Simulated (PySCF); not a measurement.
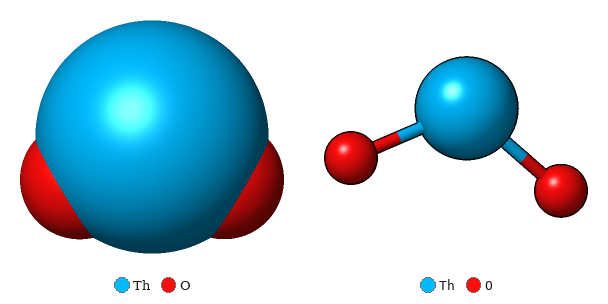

Both panels show the same species.

The species is neutral and a spin singlet. The geometry was computed by an optimisation with B3LYP/RSC97/def2-TZVP with core potentials.

Count the atoms of each element.

Answer. ThO2, 3 atoms: 1 thorium and 2 oxygen.

Give the symmetry (Schoenflies symbol).

Answer. C2v.

Count the bonded pairs by element.

Answer. 2 O–Th. Sticks follow a distance rule.

More results for the same structure follow; atom numbers are the same in all pictures, views and colours differ.

**Shape**

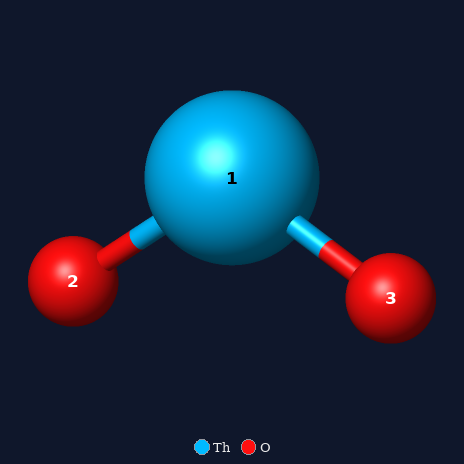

Numbered structure.

Which atoms are bonded, and how long are the bonds?

```csv
bond,length (Å)
Th1–O2,1.902
Th1–O3,1.902
```

**Vibrations**

Harmonic vibrations computed with RKS-based B3LYP, Th Stuttgart RSC 1997 with ECP60, O def2-TZVP; scalar-relativistic core potentials; density fitting (PySCF 2.14.0) at a stationary point of the same level.

How many vibrational modes are there, and where do they lie?

Answer. 3 modes: 154, 767, 820 cm⁻¹.

**Electronic properties**

Method: RKS-based B3LYP, Th Stuttgart RSC 1997 with ECP60, O def2-TZVP; scalar-relativistic core potentials; density fitting (PySCF 2.14.0).

Estimate the ideal-gas entropy at 298 K (rigid rotor, harmonic).

Answer. 285.7 J/(mol K).

What is the dipole moment?

Answer. 6.81 D.

Give the HOMO energy (Kohn–Sham orbital) at this level.

Answer. −6.34 eV.

Estimate the HOMO–LUMO gap.

Answer. 3.69 eV.

**Charges**

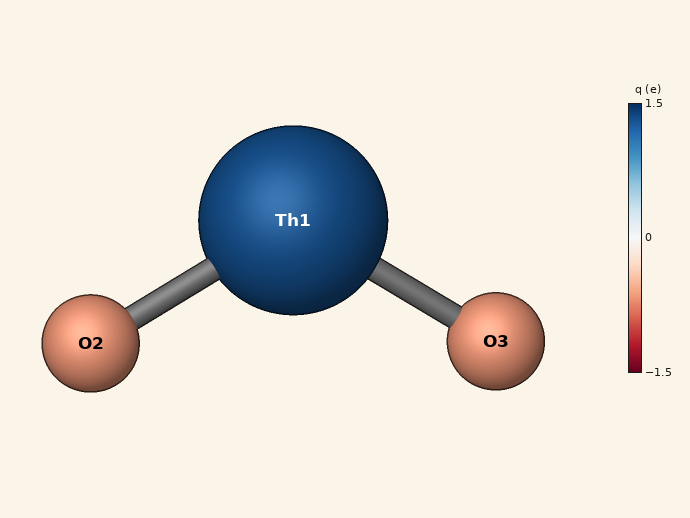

Atoms are coloured by their Mulliken charges. Method: RKS-based B3LYP, Th Stuttgart RSC 1997 with ECP60, O def2-TZVP; scalar-relativistic core potentials; density fitting (PySCF 2.14.0).

Give the Mulliken charges atom by atom.

```tsv
atom	value (e)
Th1	1.32
O2	−0.66
O3	−0.66
```

Mulliken values depend strongly on the basis set and can even reverse the polarity of a bond. The search tried a few shapes and spins; others may lie lower.

The PySCF run behind this (3 atoms in its input) took 48 s of wall time on 4 threads of Arm Neoverse V2. The host was shared, so the time is rough.
